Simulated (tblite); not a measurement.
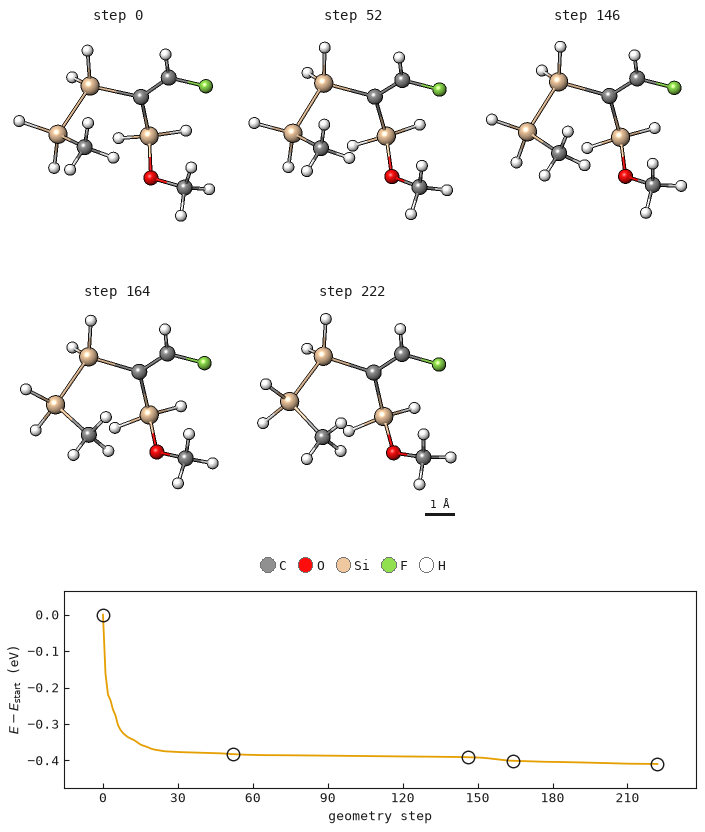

Frames of a relaxation of C4H13FOSi3, marked on the history of the run. A ball-and-stick model, seen at a tilt.

These are results of GFN2-xTB geometry optimisation, gas phase in tblite, not measurements. 

> What happens along the run?

Over 222 geometry steps the energy falls by 0.410 eV. The largest move after the best rigid fit is that of an H atom, 1.25 Å. Largest moves by element: H 1.25 Å, C 0.76 Å, Si 0.34 Å, O 0.34 Å, F 0.17 Å. Some distances before and after: C–Si 1.822 → 1.899 Å, O–Si 1.674 → 1.625 Å, C–Si 1.845 → 1.889 Å, C–C 1.352 → 1.320 Å. Bond angles that change, for instance: C–O–Si 118.3° → 128.9°, O–Si–H 108.1° → 98.5°, Si–C–Si 112.8° → 120.8°. Among other motions, groups turn about Si–Si by about 35°. Cost: 2.5 s on 1 thread of Arm Neoverse V1, with other jobs on the host. From step 0 to 52: H atoms move most (0.29 Å), energy −0.383 eV. From step 52 to 146: an H atom moves most (0.44 Å), energy −0.008 eV. From step 146 to 164: an H atom moves most (0.59 Å), energy −0.010 eV. From step 164 to 222: an H atom moves most (0.39 Å), energy −0.009 eV.

| step | E − E(0), eV |
| --- | --- |
| 0 | 0.0000 |
| 1 | -0.1616 |
| 2 | -0.2192 |
| 3 | -0.2348 |
| 4 | -0.2605 |
| 5 | -0.2765 |
| 6 | -0.3030 |
| 7 | -0.3162 |
| 8 | -0.3249 |
| 9 | -0.3310 |
| 10 | -0.3362 |
| 21 | -0.3708 |
| 32 | -0.3775 |
| 43 | -0.3796 |
| 55 | -0.3839 |
| 66 | -0.3856 |
| 77 | -0.3861 |
| 88 | -0.3868 |
| 99 | -0.3876 |
| 110 | -0.3886 |
| 122 | -0.3892 |
| 133 | -0.3900 |
| 144 | -0.3908 |
| 155 | -0.3948 |
| 166 | -0.4014 |
| 177 | -0.4038 |
| 189 | -0.4053 |
| 200 | -0.4071 |
| 211 | -0.4091 |
| 222 | -0.4097 |
